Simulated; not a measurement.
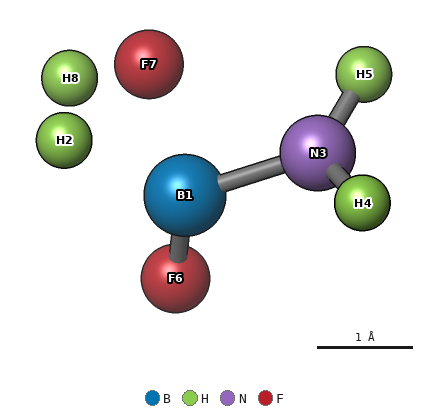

Figure 1. The starting structure (ball-and-stick view, seen at a tilt; atoms are numbered from 1 in the order of the input). Bond lengths as drawn: B–F 1.32 Å, B–N 1.55 Å and H–N 1.06 Å.

**Run report: BNH4F2, geometry relaxation**

The run: geometry relaxation of BNH4F2. Method and program: RKS PBE/def2-SVP.

The input holds or restrains some coordinates. It belongs to a series of runs on one base structure; here: pulled along the bonds that form and break, towards end B. Figures and captions count atoms from 1; the log counts them from 0 in places.

Log
```
The last accepted step is kept in [file] (removed where the run ends without a failure and the disk answers)
Engine: dft, aarch64-unknown-linux-gnu
Functional definition: PBE
  parameter kappa = 0.804
  parameter beta = 0.06672455060314922
  exchange = pbe_x(kappa = kappa, mu = beta*pi^2/3)
  correlation = pbe_c(beta = beta)
854 factors; their error is unknown
mean field evaluation 1: about -7643.4434 eV, gradient 6.4e1 eV
mean field evaluation 2: about -7595.9291 eV, gradient 1.3e2 eV
mean field evaluation 4: about -7650.8329 eV, gradient 1.3e1 eV
mean field evaluation 8: about -7651.1355 eV, gradient 1.7e-1 eV
mean field evaluation 16: about -7651.0947 eV, gradient 1.5e-4 eV
mean field -7651.09472633 eV, -281.1725450945 hartree, gradient 3.2e-5 eV, S^2 0.000000; 0 other end points of the search recorded, 0 dependent functions left out
the calculation of the forces begins
reference -7651.09475768 eV, -281.1725462464 hartree; 17, 17 occupied and 59, 59 virtual orbitals, 854 factors
relax step   1: F+E_penalty+E_count = -7651.09472633 eV  Δ(F+E_penalty+E_count) = +0.000e0 eV  max|allowed force component| = 3.890e0 eV/Å  E_restraint = 25.69383168 eV  max|allowed force component, restraints' pulls added| = 2.646e1 eV/Å  Δτ_max = 0.0000 Å  (27 SCF iters, accepted)
  distance B 0 - F 6 = 1.6200 Å
  distance H 7 - H 1 = 0.8685 Å
  distance B 0 - H 1 = 1.5400 Å
  distance H 7 - F 6 = 1.1943 Å
these checks for a lower state are left out or cut short: starts, cluster_reference, orbital_swaps, neighbouring_geometries, increment
854 factors; their error is unknown
mean field -7652.32395618 eV, -281.2177184583 hartree, gradient 1.9e-5 eV, S^2 0.000000; 0 other end points of the search recorded, 0 dependent functions left out
the calculation of the forces begins
reference -7652.32398701 eV, -281.2177195911 hartree; 17, 17 occupied and 59, 59 virtual orbitals, 854 factors
relax step   2: F+E_penalty+E_count = -7652.32395618 eV  Δ(F+E_penalty+E_count) = -1.229e0 eV  max|allowed force component| = 5.551e0 eV/Å  E_restraint = 10.81634980 eV  max|allowed force component, restraints' pulls added| = 1.918e1 eV/Å  Δτ_max = 0.1983 Å  (32 SCF iters, accepted)
  distance B 0 - F 6 = 1.5472 Å
  distance H 7 - H 1 = 0.7880 Å
  distance B 0 - H 1 = 1.8794 Å
  distance H 7 - F 6 = 1.4936 Å
these checks for a lower state are left out or cut short: starts, cluster_reference, orbital_swaps, neighbouring_geometries, increment
854 factors; their error is unknown
mean field evaluation 32: about -7653.5942 eV, gradient 8.0e-4 eV
mean field -7653.59421112 eV, -281.2643994663 hartree, gradient 2.4e-5 eV, S^2 0.000000; 0 other end points of the search recorded, 0 dependent functions left out
the calculation of the forces begins
reference -7653.59424058 eV, -281.2644005489 hartree; 17, 17 occupied and 59, 59 virtual orbitals, 854 factors
relax step   3: F+E_penalty+E_count = -7653.59421112 eV  Δ(F+E_penalty+E_count) = -1.270e0 eV  max|allowed force component| = 3.889e0 eV/Å  E_restraint = 2.43575908 eV  max|allowed force component, restraints' pulls added| = 9.472e0 eV/Å  Δτ_max = 0.1950 Å  (31 SCF iters, accepted)
  distance B 0 - F 6 = 1.4212 Å
  distance H 7 - H 1 = 0.7049 Å
  distance B 0 - H 1 = 2.1562 Å
  distance H 7 - F 6 = 1.8110 Å
these checks for a lower state are left out or cut short: starts, cluster_reference, orbital_swaps, neighbouring_geometries, increment
854 factors; their error is unknown
mean field -7654.28021880 eV, -281.2896097833 hartree, gradient 2.1e-5 eV, S^2 0.000000; 0 other end points of the search recorded, 0 dependent functions left out
the calculation of the forces begins
reference -7654.28024831 eV, -281.2896108681 hartree; 17, 17 occupied and 59, 59 virtual orbitals, 854 factors
relax step   4: F+E_penalty+E_count = -7654.28021880 eV  Δ(F+E_penalty+E_count) = -6.860e-1 eV  max|allowed force component| = 2.118e0 eV/Å  E_restraint = 0.07833421 eV  max|allowed force component, restraints' pulls added| = 2.535e0 eV/Å  Δτ_max = 0.1946 Å  (31 SCF iters, accepted)
  distance B 0 - F 6 = 1.3180 Å
  distance H 7 - H 1 = 0.7166 Å
  distance B 0 - H 1 = 2.3873 Å
  distance H 7 - F 6 = 2.0752 Å
these checks for a lower state are left out or cut short: starts, cluster_reference, orbital_swaps, neighbouring_geometries, increment
854 factors; their error is unknown
mean field -7654.58464848 eV, -281.3007973679 hartree, gradient 1.9e-5 eV, S^2 0.000000; 0 other end points of the search recorded, 0 dependent functions left out
the calculation of the forces begins
reference -7654.58467790 eV, -281.3007984489 hartree; 17, 17 occupied and 59, 59 virtual orbitals, 854 factors
relax step   5: F+E_penalty+E_count = -7654.58464848 eV  Δ(F+E_penalty+E_count) = -3.044e-1 eV  max|allowed force component| = 1.420e0 eV/Å  E_restraint = 0.07856508 eV  max|allowed force component, restraints' pulls added| = 9.907e-1 eV/Å  Δτ_max = 0.2000 Å  (32 SCF iters, accepted)
  distance B 0 - F 6 = 1.3351 Å
  distance H 7 - H 1 = 0.7298 Å
  distance B 0 - H 1 = 2.3934 Å
  distance H 7 - F 6 = 2.1086 Å
these checks for a lower state are left out or cut short: starts, cluster_reference, orbital_swaps, neighbouring_geometries, increment
854 factors; their error is unknown
mean field -7654.73754899 eV, -281.3064163579 hartree, gradient 1.8e-5 eV, S^2 0.000000; 0 other end points of the search recorded, 0 dependent functions left out
the calculation of the forces begins
reference -7654.73757814 eV, -281.3064174293 hartree; 17, 17 occupied and 59, 59 virtual orbitals, 854 factors
relax step   6: F+E_penalty+E_count = -7654.73754899 eV  Δ(F+E_penalty+E_count) = -1.529e-1 eV  max|allowed force component| = 1.371e0 eV/Å  E_restraint = 0.09494065 eV  max|allowed force component, restraints' pulls added| = 9.210e-1 eV/Å  Δτ_max = 0.1923 Å  (32 SCF iters, accepted)
  distance B 0 - F 6 = 1.3480 Å
  distance H 7 - H 1 = 0.7315 Å
  distance B 0 - H 1 = 2.4031 Å
  distance H 7 - F 6 = 2.1363 Å
these checks for a lower state are left out or cut short: starts, cluster_reference, orbital_swaps, neighbouring_geometries, increment
854 factors; their error is unknown
mean field evaluation 64: about -7654.7781 eV, gradient 1.6e-5 eV
mean field -7654.77814856 eV, -281.3079083644 hartree, gradient 1.6e-5 eV, S^2 0.000000; 0 other end points of the search recorded, 0 dependent functions left out
the calculation of the forces begins
reference -7654.77817788 eV, -281.3079094420 hartree; 17, 17 occupied and 59, 59 virtual orbitals, 854 factors
relax step   7: F+E_penalty+E_count = -7654.77814856 eV  Δ(F+E_penalty+E_count) = -4.060e-2 eV  max|allowed force component| = 1.909e0 eV/Å  E_restraint = 0.05909742 eV  max|allowed force component, restraints' pulls added| = 2.725e-1 eV/Å  Δτ_max = 0.1536 Å  (26 SCF iters, accepted)
  distance B 0 - F 6 = 1.3329 Å
  distance H 7 - H 1 = 0.7201 Å
  distance B 0 - H 1 = 2.3986 Å
  distance H 7 - F 6 = 2.1292 Å
these checks for a lower state are left out or cut short: starts, cluster_reference, orbital_swaps, neighbouring_geometries, increment
854 factors; their error is unknown
mean field -7654.78564866 eV, -281.3081839883 hartree, gradient 2.1e-5 eV, S^2 0.000000; 0 other end points of the search recorded, 0 dependent functions left out
the calculation of the forces begins
reference -7654.78567786 eV, -281.3081850611 hartree; 17, 17 occupied and 59, 59 virtual orbitals, 854 factors
relax step   8: F+E_penalty+E_count = -7654.78564866 eV  Δ(F+E_penalty+E_count) = -7.500e-3 eV  max|allowed force component| = 1.866e0 eV/Å  E_restraint = 0.06076893 eV  max|allowed force component, restraints' pulls added| = 4.930e-2 eV/Å  Δτ_max = 0.0418 Å  (26 SCF iters, accepted)
```

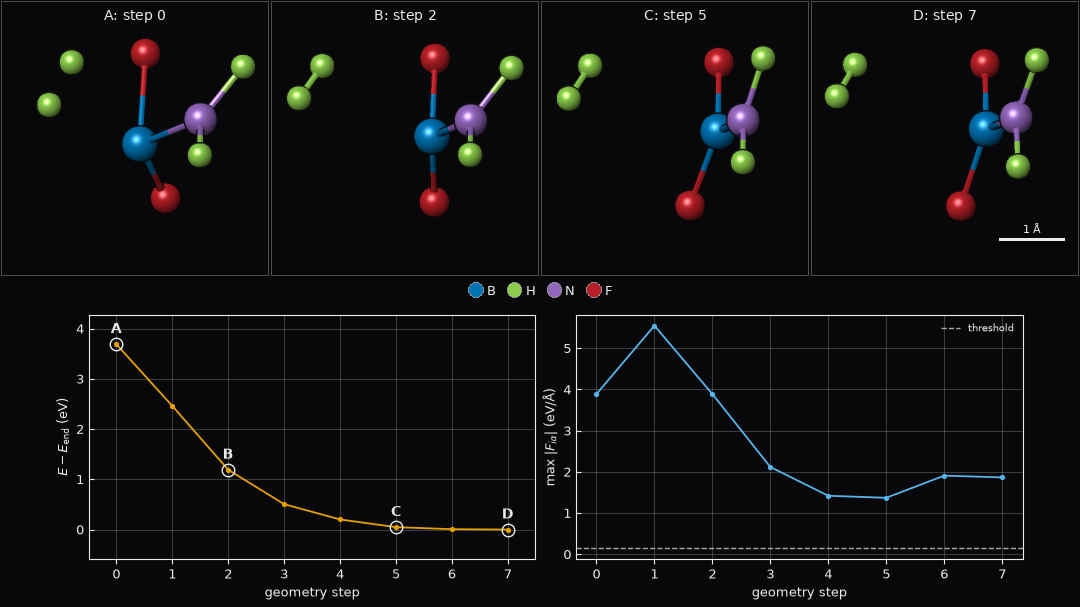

Figure 2. Frames of the restrained relaxation (ball-and-stick view, seen at a tilt) above the curves, on which the letters mark them (the first geometry is step 0 here and step 1 in the log).

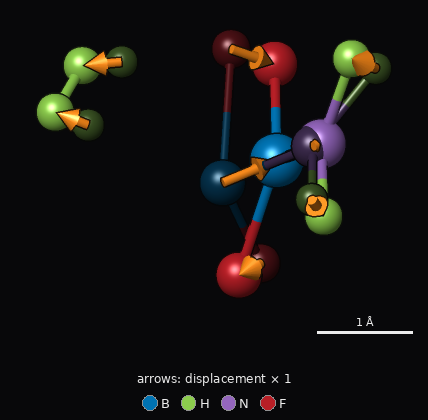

Figure 3. Start (faint) and end (solid) with the displacements as orange arrows, at true length (ball-and-stick view, seen at a tilt). The two geometries are laid on each other by the best rigid fit. After 7 geometry steps the energy has fallen by 3.691 eV. Largest force component: 3.9 eV/Å at the start, 1.9 eV/Å at the end. B1 moves most after the best rigid fit: 0.65 Å. Largest moves by element: B 0.65 Å, F 0.56 Å, H 0.48 Å, N 0.11 Å. Distances before and after: B1–F7 1.620 → 1.335 Å, H2–H8 0.869 → 0.721 Å, B1–N3 1.550 → 1.404 Å, N3–H4 1.060 → 1.018 Å. Among the angles that change: N3–B1–F7 96.8° → 121.2°, F6–B1–F7 101.3° → 117.8°, H4–N3–H5 120.0° → 114.7°. (Atoms are counted from 1 in the order of the input.)

```
  distance B 0 - F 6 = 1.3349 Å
  distance H 7 - H 1 = 0.7208 Å
  distance B 0 - H 1 = 2.3972 Å
  distance H 7 - F 6 = 2.1288 Å
854 factors; their error is unknown
mean field -7654.78564866 eV, -281.3081839883 hartree, gradient 2.0e-5 eV, S^2 0.000000; 1 other end points of the search recorded, 0 dependent functions left out
the calculation of the forces begins
reference -7654.78567786 eV, -281.3081850611 hartree; 17, 17 occupied and 59, 59 virtual orbitals, 854 factors
Total energy: -7654.78567786 eV, -281.3081850611 hartree
Atom 0 at     0.051199     0.499136    -0.427060 Å, force     0.037054    -0.377515    -0.311761 eV/Å
Atom 1 at     0.058794    -0.058513     1.904354 Å, force     0.176441    -1.865873     0.336702 eV/Å
Atom 2 at     1.326675     0.073923    -0.830583 Å, force     0.029883    -0.010046    -0.011541 eV/Å
Atom 3 at     1.502897    -0.864552    -1.182748 Å, force    -0.009998    -0.009002    -0.016271 eV/Å
Atom 4 at     2.149306     0.671719    -0.780721 Å, force    -0.015295     0.007253     0.013627 eV/Å
Atom 5 at    -1.012474    -0.314926    -0.528313 Å, force     0.012093    -0.007554    -0.025071 eV/Å
Atom 6 at    -0.154467     1.737789     0.026020 Å, force    -0.079851     0.576293    -0.089505 eV/Å
Atom 7 at    -0.006531     0.657623     1.854453 Å, force    -0.150326     1.686444     0.103820 eV/Å
Dipole moment:     0.526597    -0.161548    -0.126769 e Å
```

Trajectory as extended XYZ (Å, eV, eV/Å), 8 frames, from step=1 to step=8
```
8
Properties=species:S:1:pos:R:3:forces:R:3 step=1 energy=-7651.09473
B     0.0000    0.0000    0.0000    3.8098   3.8899  -1.3595
H     0.0000    0.0000    1.5400   -0.3160  -3.5054   0.2134
N     1.3423    0.0000   -0.7750   -1.2451  -1.8922   1.1018
H     1.8089   -0.9179   -1.0268   -0.4679   1.6526   0.0307
H     1.7937    0.9179   -1.0532   -0.6019  -1.5008   0.7435
F    -1.1431    0.0000   -0.6600   -1.0997  -1.5660   0.4318
F     0.0726    1.5356    0.5108   -0.1084   2.1620  -0.6254
H     0.0410    0.8666    1.4996    0.0293   0.7599  -0.5361
8
Properties=species:S:1:pos:R:3:forces:R:3 step=2 energy=-7652.32396
B     0.0299    0.1141   -0.1370    2.5002   5.5505  -1.5318
H    -0.0014   -0.0145    1.7377   -0.1042  -1.5043   0.7383
N     1.3481   -0.0090   -0.7872   -1.1569  -1.4689   0.8307
H     1.8064   -0.9089   -1.0279   -0.2443   0.9142  -0.2032
H     1.7942    0.9003   -1.0476   -0.2016  -1.0654   0.6676
F    -1.1681   -0.0204   -0.6751   -0.5829  -1.8376   0.5901
F     0.0701    1.5784    0.3610   -0.1826  -0.3784  -1.2560
H     0.0362    0.7624    1.6115   -0.0277  -0.2101   0.1643
8
Properties=species:S:1:pos:R:3:forces:R:3 step=3 energy=-7653.59421
B     0.0564    0.2575   -0.2664    0.4040   3.8890  -1.2010
H    -0.0069   -0.0308    1.8695   -0.1709  -3.0156   0.9547
N     1.3459   -0.0184   -0.7859   -0.1125  -0.6365   0.1375
H     1.8006   -0.9040   -1.0292   -0.2185   0.4216  -0.2431
H     1.7947    0.8851   -1.0394    0.2110  -0.9794   0.4440
F    -1.1767   -0.0496   -0.6669    0.0013  -1.5192   0.5332
F     0.0690    1.5992    0.2019   -0.2172  -0.4385  -0.5383
H     0.0325    0.6632    1.7518    0.1029   2.2786  -0.0869
8
Properties=species:S:1:pos:R:3:forces:R:3 step=4 energy=-7654.28022
B     0.0617    0.4037   -0.3948   -0.6711  -0.6793  -0.9810
H    -0.0152   -0.0862    1.9405   -0.1283  -2.1184   0.3939
N     1.3488   -0.0198   -0.7881   -0.3125   0.2628  -0.0375
H     1.7812   -0.9040   -1.0368   -0.2352   0.0336  -0.2700
H     1.8330    0.8547   -1.0292    0.6942  -0.6254   0.1937
F    -1.1736   -0.1066   -0.6328    0.8594  -0.5284   0.3089
F     0.0504    1.6329    0.0806   -0.3063   1.8268   0.3118
H     0.0290    0.6276    1.8959    0.0999   1.8283   0.0801
8
Properties=species:S:1:pos:R:3:forces:R:3 step=5 energy=-7654.58465
B     0.0312    0.4644   -0.4047   -0.2223  -0.5186  -0.6958
H     0.0707   -0.1335    1.9125    0.0007  -1.4201   0.5060
N     1.3109    0.0013   -0.7700    0.0169   0.9907   0.0436
H     1.6854   -0.9091   -1.0161   -0.1586  -0.0052  -0.1357
H     1.9340    0.8257   -0.8589    0.1561  -0.9295   0.0834
F    -1.1513   -0.1618   -0.5393    0.3908  -0.3259   0.1158
F    -0.0315    1.7415   -0.0205   -0.1652   0.9080   0.0981
H     0.0660    0.5737    1.7324   -0.0184   1.3005  -0.0154
8
Properties=species:S:1:pos:R:3:forces:R:3 step=6 energy=-7654.73755
B     0.0203    0.4919   -0.4640   -0.6585  -0.1900   0.2634
H     0.0916   -0.1083    1.8619    0.0198  -1.3711   0.3580
N     1.2896    0.0337   -0.8052    0.9210   0.6876  -0.0969
H     1.5998   -0.8927   -1.0892   -0.1786   0.0346  -0.0309
H     2.0346    0.7499   -0.7137   -0.2774  -0.7160  -0.1365
F    -1.1034   -0.2493   -0.5084    0.2873   0.0354  -0.1878
F    -0.1043    1.7589   -0.0210   -0.1042   0.2800  -0.2837
H     0.0872    0.6180    1.7749   -0.0094   1.2395   0.1145
8
Properties=species:S:1:pos:R:3:forces:R:3 step=7 energy=-7654.77815
B     0.0546    0.4905   -0.4156    0.1189  -0.5326  -0.6510
H     0.0301   -0.0470    1.9218    0.1041  -1.9094   0.3464
N     1.3211    0.0788   -0.8717   -0.0590   0.0848   0.1890
H     1.5167   -0.8576   -1.2134   -0.0539  -0.1047  -0.0266
H     2.1455    0.6633   -0.7609    0.0590   0.0704  -0.0255
F    -1.0074   -0.3285   -0.5200    0.0397   0.0862   0.0702
F    -0.1396    1.7325    0.0275   -0.1328   0.5805   0.0157
H    -0.0056    0.6702    1.8679   -0.0760   1.7248   0.0818
8
Properties=species:S:1:pos:R:3:forces:R:3 step=8 energy=-7654.78565
B     0.0512    0.4991   -0.4271    0.0371  -0.3775  -0.3118
H     0.0588   -0.0585    1.9044    0.1764  -1.8659   0.3367
N     1.3267    0.0739   -0.8306    0.0299  -0.0100  -0.0115
H     1.5029   -0.8646   -1.1827   -0.0100  -0.0090  -0.0163
H     2.1493    0.6717   -0.7807   -0.0153   0.0073   0.0136
F    -1.0125   -0.3149   -0.5283    0.0121  -0.0076  -0.0251
F    -0.1545    1.7378    0.0260   -0.0799   0.5763  -0.0895
H    -0.0065    0.6576    1.8545   -0.1503   1.6864   0.1038
```

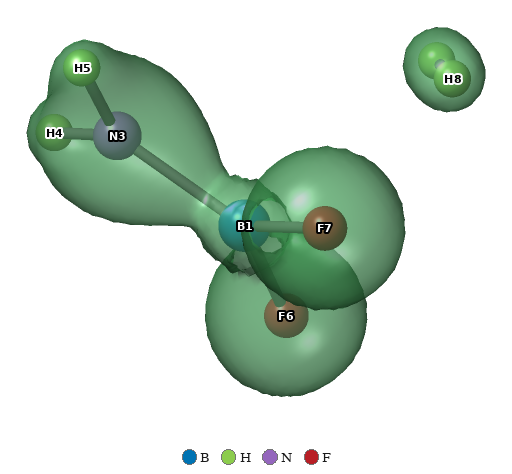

Figure 4. Isosurface of the electron density at 1 e/Å³ (green), seen at an oblique angle. At this value the surface falls into two separate pieces. It is pinched off along the B···H (2.29 Å) contacts. On the grid the lowest density along these lines, outside the cores, is 0.13 e/Å³ (B···H, 2.29 Å), 1.4 e/Å³ (B–F, 1.33 Å), 1.5 e/Å³ (B–N, 1.40 Å) and 1.8 e/Å³ (H–H, 0.72 Å).

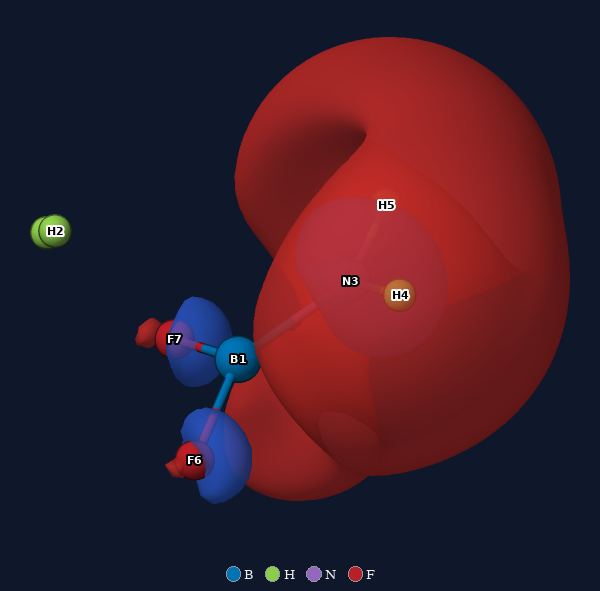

Figure 5. The LUMO at ±0.1 Å⁻³ᐟ² (red and blue are the two phases), seen face on. It lies mainly on H5 (25 %), H4 (25 %), N3 (25 %) and B1 (15 %). Its energy is 0.74 eV.

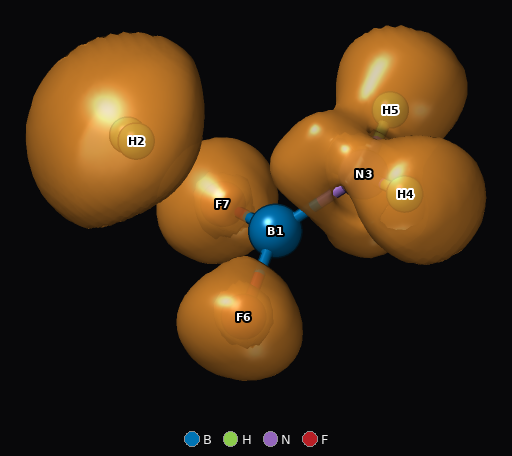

Figure 6. Isosurface of the electron localisation function at 0.75 (orange), seen at a tilt. Only the valence region is drawn (cores and ρ < 0.01 e/Å³ removed). Along the contacts the grid gives the following. B–F (1.33 Å): the ELF peaks at about 0.90 between the atoms, which marks a shared but strongly polarised pair.

This output came from the following input.

Input
```yaml
crystal:
  periodic: [false, false, false]
  atoms:
    - { symbol: B, position_ang: [0.0, 0.0, 0.0] }
    - { symbol: H, position_ang: [0.0, 0.0, 1.54] }
    - { symbol: "N", position_ang: [1.3423, 0.0, -0.775] }
    - { symbol: H, position_ang: [1.8089, -0.9179, -1.0268] }
    - { symbol: H, position_ang: [1.7937, 0.9179, -1.0532] }
    - { symbol: F, position_ang: [-1.1431, 0.0, -0.66] }
    - { symbol: F, position_ang: [0.0726, 1.5356, 0.5108] }
    - { symbol: H, position_ang: [0.041, 0.8666, 1.4996] }
basis:
  gaussian: { orbitals: def2-SVP }
hamiltonian:
  xc: pbe
relax:
  f_tol: 0.15
  max_steps: 25
  restrain:
    - { distance: [0, 6], at: 1.32, k: 30.0 }
    - { distance: [7, 1], at: 0.66, k: 30.0 }
    - { distance: [0, 1], at: 2.39, k: 30.0 }
    - { distance: [7, 6], at: 2.12, k: 30.0 }
output:
  orbitals: {}
```

Run as:
```bash
dft run input.yaml --threads 1 --pin off --max-ram 2048MiB --backend cpu --events-out ev --progress --plain --runs-dir out
```

Summary

```csv
quantity,value
outcome,converged under the restraints of the input
total energy,−7654.7857 eV
mean-field energy,−7654.7857 eV
"largest force (length of the vector) at the end, held atoms and coordinates included",1.904 eV/Å
hardware,"1 thread of Arm Neoverse V1, 24 GiB of memory available, shared host"
wall time,17 s
peak memory,0.12 GiB
```
